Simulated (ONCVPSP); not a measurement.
**Zr: generating and testing an ONCV potential**

Task: generate the file, and judge it by its errors in other configurations, its logarithmic derivatives, its ghosts and its cutoff.

Method: ONCVPSP 4.0.1.1 (patched build), PBE, scalar-relativistic.

## Step 1: The design

The settings as typed:

| Property | Result |
| --- | --- |
| element | zirconium (Zr, Z = 40) |
| type | optimised norm-conserving Vanderbilt (ONCV) |
| frozen core | [Ar] 3d10 |
| valence charge | 12 |
| reference configuration | 4s2 4p6 4d2 5s2 |
| partial waves | 4s+5s: rc 2.05 bohr, ncon 4, nbas 9, qcut 5.3 1/bohr, 2 projectors; 4p: rc 1.35 bohr, ncon 4, nbas 7, qcut 5.8 1/bohr, 1 projector; 4d: rc 2.25 bohr, ncon 4, nbas 9, qcut 7 1/bohr, 2 projectors, debl 3.6 Ha |
| local potential | polynomial inside 1.30 bohr (lpopt 5, dvloc0 0 Ha) |
| core correction | Teter function, fcfact 2, rcfact 1.15 |

The nodes and maxima of the atom's own shells, from an earlier all-electron run, set the scale for the radii.

All-electron outer shells of the reference configuration (PBE, scalar-relativistic, ld1.x):

| shell | level (eV) | outermost node (bohr) | outermost maximum (bohr) |
| --- | --- | --- | --- |
| 3d | -174.71 | – | 0.35 |
| 4s | -54.50 | 0.55 | 1.08 |
| 4p | -32.46 | 0.56 | 1.17 |
| 5s | -4.44 | 1.47 | 3.15 |
| 4d | -3.60 | 0.58 | 1.59 |
| 5p | -1.47 | 1.70 | 4.15 |

## Step 2: Generating the potential

Contents of Zr.dat:

```
# ATOM AND REFERENCE CONFIGURATION
# atsym  z   nc   nv     iexc    psfile
  Zr 40.00    6    4        4      upf
#
#   n    l    f
    1    0    2.00
    2    0    2.00
    2    1    6.00
    3    0    2.00
    3    1    6.00
    3    2   10.00
    4    0    2.00
    4    1    6.00
    4    2    2.00
    5    0    2.00
#
# PSEUDOPOTENTIAL AND OPTIMIZATION
# lmax
    2
#
#   l,   rc,      ep,       ncon, nbas, qcut
    0    2.05    0.00    4    9    5.30
    1    1.35    0.00    4    7    5.80
    2    2.25    0.00    4    9    7.00
#
# LOCAL POTENTIAL
# lloc, lpopt,  rc(5),   dvloc0
    4    5    1.30    0.00
#
# VANDERBILT-KLEINMAN-BYLANDER PROJECTORs
# l, nproj, debl
    0    2    2.80
    1    1    1.40
    2    2    3.60
#
# MODEL CORE CHARGE
# icmod, fcfact, rcfact
    3    2.00    1.15
#
# LOG DERIVATIVE ANALYSIS
# epsh1, epsh2, depsh
   -4.00    5.00    0.02
#
# OUTPUT GRID
# rlmax, drl
    6.00    0.01
#
# TEST CONFIGURATIONS
# ncnf
    4
# nvcnf
#   n    l    f
    4
    4    0    2.00
    4    1    6.00
    4    2    2.00
    5    0    1.00
#
    4
    4    0    2.00
    4    1    6.00
    4    2    2.00
    5    0    0.00
#
    4
    4    0    2.00
    4    1    6.00
    4    2    1.00
    5    0    0.00
#
    4
    4    0    2.00
    4    1    6.00
    4    2    3.00
    5    0    1.00
#
```

On the command line:

```console
$ oncvpsp.x < Zr.dat > Zr.out
```

The output, Zr.out (without the consistency checks and plot data):

```text
ONCVPSP  (Optimized Norm-Conservinng Vanderbilt PSeudopotential)
scalar-relativistic version 4.0.1.1, modified

#   n    l    f        energy (Ha)
    1    0    2.00    -6.5506183E+02
    2    0    2.00    -9.0765108E+01
    2    1    6.00    -8.0938731E+01
    3    0    2.00    -1.4875042E+01
    3    1    6.00    -1.1673703E+01
    3    2   10.00    -6.4203814E+00
    4    0    2.00    -2.0030206E+00
    4    1    6.00    -1.1929449E+00
    4    2    2.00    -1.3226204E-01
    5    0    2.00    -1.6314901E-01

Reference configufation results
  iterations    22
  all-electron total energy (Ha)   -3.59853098D+03

Begin loop to  construct optimized pseudo wave functions
and semi-local pseudopoentials for all angular momenta

Calculating optimized projector #   1

 for l=   0

    Fraction of norm inside rc  0.961030
    Optimizing pswf for qcut=   5.31 a_B^-1,  ecut=  14.10 Ha
    Residual kinetic energy error=  1.61D-05 Ha

    Energy error per electron        Cutoff
         Ha          eV             Ha
         0.01000     0.27211        3.96
         0.00100     0.02721        9.68
         0.00010     0.00272       12.17
         0.00001     0.00027       19.02

Calculating optimized projector #   2

 for l=   0

    Fraction of norm inside rc  0.069965
    Optimizing pswf for qcut=   5.31 a_B^-1,  ecut=  14.10 Ha
    Residual kinetic energy error=  2.06D-05 Ha

    Energy error per electron        Cutoff
         Ha          eV             Ha
         0.01000     0.27211        3.02
         0.00100     0.02721        8.92
         0.00010     0.00272       12.25
         0.00001     0.00027       18.62

Calculating optimized projector #   1

 for l=   1

    Fraction of norm inside rc  0.535794
    Optimizing pswf for qcut=   5.81 a_B^-1,  ecut=  16.90 Ha
    Residual kinetic energy error=  5.05D-03 Ha

    Energy error per electron        Cutoff
         Ha          eV             Ha
         0.01000     0.27211       13.37
         0.00100     0.02721       54.35
         0.00010     0.00272       77.32
         0.00001     0.00027       90.51

   Wellstate for l =  2  n =  7
     eigenvalue =   3.4677
     asymptotic potential =   3.9677
     half-point radius =  4.1236

Calculating optimized projector #   1

 for l=   2

    Fraction of norm inside rc  0.575762
    Optimizing pswf for qcut=   6.99 a_B^-1,  ecut=  24.45 Ha
    Residual kinetic energy error=  5.60D-08 Ha

    Energy error per electron        Cutoff
         Ha          eV             Ha
         0.01000     0.27211       10.44
         0.00100     0.02721       14.22
         0.00010     0.00272       17.43
         0.00001     0.00027       19.95

Calculating optimized projector #   2

 for l=   2

    Fraction of norm inside rc  0.172802
    Optimizing pswf for qcut=   6.99 a_B^-1,  ecut=  24.45 Ha
    Residual kinetic energy error=  2.75D-06 Ha

    Energy error per electron        Cutoff
         Ha          eV             Ha
         0.01000     0.27211       14.22
         0.00100     0.02721       17.80
         0.00010     0.00272       20.56
         0.00001     0.00027       23.01

Construct Vanderbilt / Kleinmman-Bylander projectors

B matrix Hermiticity error, ll=   0
   1   2    1.3479E-04

  Orthonormal projector coefficients  7.3595E+00  1.2210E+00

B matrix Hermiticity error, ll=   2
   1   2    1.3901E-04

  Orthonormal projector coefficients  4.7970E+00  9.1833E-01

Model core correction analysis
  based on d2Exc/dn_idn_j

d2excae - all-electron derivatives

   -3.426528D-02   -3.029728D-02   -1.389664D-02   -2.031792D-03
   -3.029746D-02   -2.888208D-02   -1.630839D-02   -2.689675D-03
   -1.389669D-02   -1.630843D-02   -1.900749D-02   -1.276904D-02
   -2.031528D-03   -2.689091D-03   -1.276576D-02   -2.559398D-02

d2excps - pseudofunction derivatives with no core correction

   -4.478830D-02   -3.226314D-02   -1.396638D-02   -3.215574D-03
   -3.226339D-02   -3.130557D-02   -1.707950D-02   -2.898475D-03
   -1.396626D-02   -1.707955D-02   -1.929021D-02   -1.280678D-02
   -3.216582D-03   -2.897923D-03   -1.280351D-02   -2.570068D-02

rms 2nd derivative error    2.834196E-03

rmatch, rhocmatch    0.8394    7.4266

Teter function model core charge with specified parameters

d2excps - pseudofunction derivatives with core correction

   -3.709806D-02   -3.029683D-02   -1.360242D-02   -2.498198D-03
   -3.029699D-02   -3.051164D-02   -1.694247D-02   -2.720318D-03
   -1.360246D-02   -1.694257D-02   -1.927882D-02   -1.277113D-02
   -2.498009D-03   -2.719741D-03   -1.276786D-02   -2.563398D-02

rms 2nd derivative error    8.721270E-04

Pseudoatom total energy  -47.168780

Diagnostic tests using Vanderbilt-Kleinman-Bylander pseudopotentials
  1 or more projectors used as specified by nproj input data

   l    rcore       rmatch      e in        delta e   norm test  slope test

   0   2.0589950   2.1215106  -2.0030206   0.0000011   1.0001179   1.0001088
   0   2.0589950   2.1215106  -0.1631490   0.0000015   1.0000228   1.0000185

   1   1.3545550   1.3956822  -1.1929449  -0.0000141   0.9999988   1.0000307

   2   2.2522936   2.3206781  -0.1322620   0.0000006   1.0000262   1.0000326
   2   2.2522936   2.3206781   3.4677380   0.0000362   1.0001205   1.0001205

 Testing for bound ghosts
   n   l    E NL Schr. Eq   E Basis Diag.   E Cutoff

   1   0       -2.003019       -2.003019     82.80
   2   0       -0.163147       -0.132832     82.80

   2   1       -1.192959       -1.191400     83.79

   3   2       -0.132261       -0.129410     87.30

 Testing for highly-localized positive-energy ghosts
       l    <radius>/rc     E Basis Diag.   E Cutoff

       0        0.833271        3.760887     82.80  WARNING - GHOST(+)

Test configuration 0

   n   l     f        eae           eps        diff
   1   0  2.0000 -655.06182565
   2   0  2.0000  -90.76510844
   2   1  6.0000  -80.93873135
   3   0  2.0000  -14.87504184
   3   1  6.0000  -11.67370344
   3   2 10.0000   -6.42038136
   4   0  2.0000   -2.00302059   -2.00301947    1.12D-06
   4   1  6.0000   -1.19294487   -1.19295900   -1.41D-05
   4   2  2.0000   -0.13226204   -0.13226148    5.63D-07
   5   0  2.0000   -0.16314901   -0.16314747    1.54D-06

    Total energies and differences
      AE_ref= -3.59853098D+03  AE_tst= -3.59853098D+03  dif=  0.00D+00
      PS_ref= -4.71687796D+01  PS_tst= -4.71687796D+01  dif=  5.68D-14
      PSP excitation error= -5.68D-14

Test configuration 1

   n   l     f        eae           eps        diff
   1   0  2.0000 -655.30965741
   2   0  2.0000  -91.01055422
   2   1  6.0000  -81.18433961
   3   0  2.0000  -15.12067150
   3   1  6.0000  -11.91930684
   3   2 10.0000   -6.66581313
   4   0  2.0000   -2.24831199   -2.24929197   -9.80D-04
   4   1  6.0000   -1.43842228   -1.43865049   -2.28D-04
   4   2  2.0000   -0.36685036   -0.36677183    7.85D-05
   5   0  1.0000   -0.36546398   -0.36555385   -8.99D-05

    Total energies and differences
      AE_ref= -3.59853098D+03  AE_tst= -3.59826868D+03  dif=  2.62D-01
      PS_ref= -4.71687796D+01  PS_tst= -4.69064103D+01  dif=  2.62D-01
      PSP excitation error= -7.35D-05

Test configuration 2

   n   l     f        eae           eps        diff
   1   0  2.0000 -655.60251622
   2   0  2.0000  -91.30033187
   2   1  6.0000  -81.47432123
   3   0  2.0000  -15.41027674
   3   1  6.0000  -12.20886567
   3   2 10.0000   -6.95516886
   4   0  2.0000   -2.53524430   -2.53781732   -2.57D-03
   4   1  6.0000   -1.72426830   -1.72488342   -6.15D-04
   4   2  2.0000   -0.63575278   -0.63560916    1.44D-04

    Total energies and differences
      AE_ref= -3.59853098D+03  AE_tst= -3.59779313D+03  dif=  7.38D-01
      PS_ref= -4.71687796D+01  PS_tst= -4.64306033D+01  dif=  7.38D-01
      PSP excitation error= -3.31D-04

Test configuration 3

   n   l     f        eae           eps        diff
   1   0  2.0000 -656.08533336
   2   0  2.0000  -91.79080617
   2   1  6.0000  -81.96427541
   3   0  2.0000  -15.89506819
   3   1  6.0000  -12.69360910
   3   2 10.0000   -7.44067902
   4   0  2.0000   -2.99690707   -2.99845399   -1.55D-03
   4   1  6.0000   -2.17450472   -2.17421954    2.85D-04
   4   2  1.0000   -1.03641332   -1.03584488    5.68D-04

    Total energies and differences
      AE_ref= -3.59853098D+03  AE_tst= -3.59696163D+03  dif=  1.57D+00
      PS_ref= -4.71687796D+01  PS_tst= -4.55994083D+01  dif=  1.57D+00
      PSP excitation error= -2.17D-05

Test configuration 4

   n   l     f        eae           eps        diff
   1   0  2.0000 -654.98563313
   2   0  2.0000  -90.68225875
   2   1  6.0000  -80.85637622
   3   0  2.0000  -14.79357508
   3   1  6.0000  -11.59219833
   3   2 10.0000   -6.33835952
   4   0  2.0000   -1.92644825   -1.92843826   -1.99D-03
   4   1  6.0000   -1.12126684   -1.12180393   -5.37D-04
   4   2  3.0000   -0.08576146   -0.08566603    9.54D-05
   5   0  1.0000   -0.14121299   -0.14134546   -1.32D-04

    Total energies and differences
      AE_ref= -3.59853098D+03  AE_tst= -3.59848706D+03  dif=  4.39D-02
      PS_ref= -4.71687796D+01  PS_tst= -4.71246674D+01  dif=  4.41D-02
      PSP excitation error= -1.97D-04
```

Wall time 5.2 s (1 thread of Neoverse-N1, shared host).

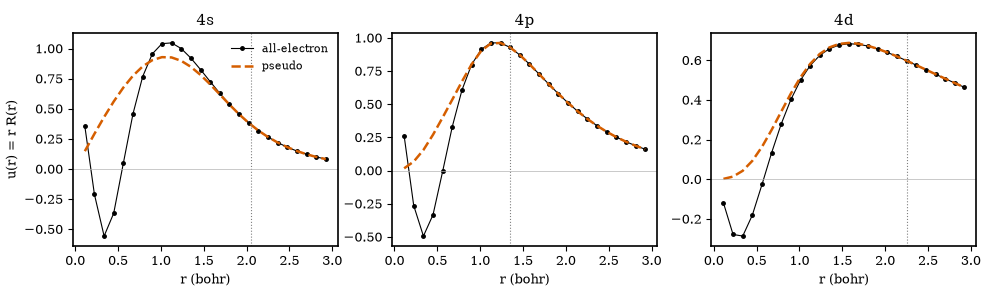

All-electron and pseudo partial waves (4s, 4p, 4d), with the matching radii dotted. The curves join 26 sampled radii, too few to resolve the innermost nodes.

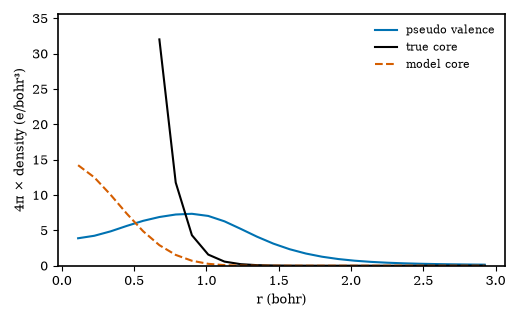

Valence density, true core and model core. The true core is left out near the nucleus, where the program caps it.

## Step 3: The configuration tests of the same run

The tests as a table, with energies relative to 4s2 4p6 4d2 5s2.

| valence configuration | charge | ΔE all-electron (eV) | error AE − PS (meV) |
| --- | --- | --- | --- |
| 4s2 4p6 4d2 5s1 | +1 | 7.137 | -2.0 |
| 4s2 4p6 4d2 5s0 | +2 | 20.078 | -9.0 |
| 4s2 4p6 4d1 5s0 | +3 | 42.704 | -0.6 |
| 4s2 4p6 4d3 5s1 | 0 | 1.195 | -5.4 |

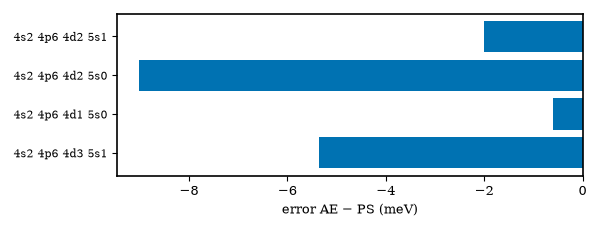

Error of the potential in each test configuration.

## Step 4: Logarithmic derivatives

Taken from the files of the generation run. The phase is arctan(r·R′/R) of the radial function R, unwrapped, with energies in Ha. A pole is an energy at which the radial function vanishes at the test radius. The pseudo phase is shifted by a multiple of π to meet the all-electron one at the reference energy. Levels narrower than the energy grid can be missing from the poles. The last column is the largest difference on the grid between −0.5 and +0.5 Ha.

| channel | radius (bohr) | reference (Ha) | poles AE | poles PS | window around the reference with phases within 0.05 rad (Ha) | largest difference near zero (rad) |
| --- | --- | --- | --- | --- | --- | --- |
| s | 2.08 | -0.16 | -1.78, 3.84 | -1.78, 3.22 | below 3.2 | 0.001 |
| p | 1.37 | -1.19 | 1.95 | 1.63 | below 2.5 | 0.008 |
| d | 2.28 | -0.13 | 0.49, 4.75 | 0.49, 4.76 | the whole range | 0.000 |

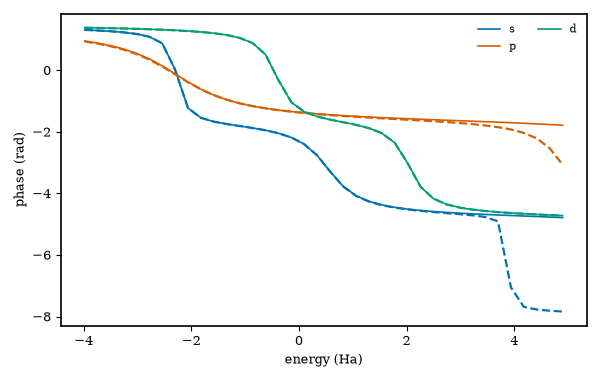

All-electron (solid) and pseudo (dashed) phases against energy.

## Step 5: Convergence and ghost test

Read off the output, the cutoffs (Ha) at which the residual kinetic energy of the hardest occupied pseudo-wave falls to 1 and 0.1 mHa per electron: 54 Ha and 77 Ha.

The program's own ghost test: no bound ghost flagged; GHOST(+) flagged for s at 102.3 eV.

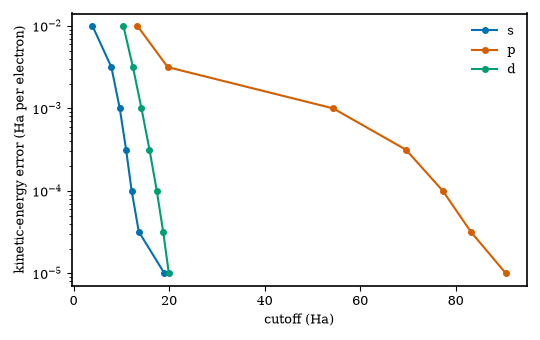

Convergence profile of the first projector's wave in each channel.

## Step 6: Summary of results

| quantity | value |
| --- | --- |
| cutoffs for 1 and 0.1 mHa per electron, occupied waves | 54 Ha and 77 Ha |
| bound ghosts | none found |
| GHOST(+) flags | s at 102 eV |
| largest test error (AE − PS) | -9.0 meV, for 4s2 4p6 4d2 5s0 |
| largest phase difference near zero energy, channels read | 0.008 rad |
| rms error of d²Exc/dn², without and with the model core | 2.83 and 0.87 mHa |

**Reading.** By total energies transferability is good: the largest error is 9.0 meV on 20.1 eV, for 4s2 4p6 4d2 5s0. It counts as hard, with 54 Ha needed at the looser tolerance. At the looser tolerance the 4p wave is the slowest; 4d needs 14 Ha. The program's ghost test flags no bound state. Near zero energy the phases of the channels with partial waves agree within 0.008 rad. The program also flags highly localised states, GHOST(+) (s). These are tests on the free atom; a crystal test is still owed.
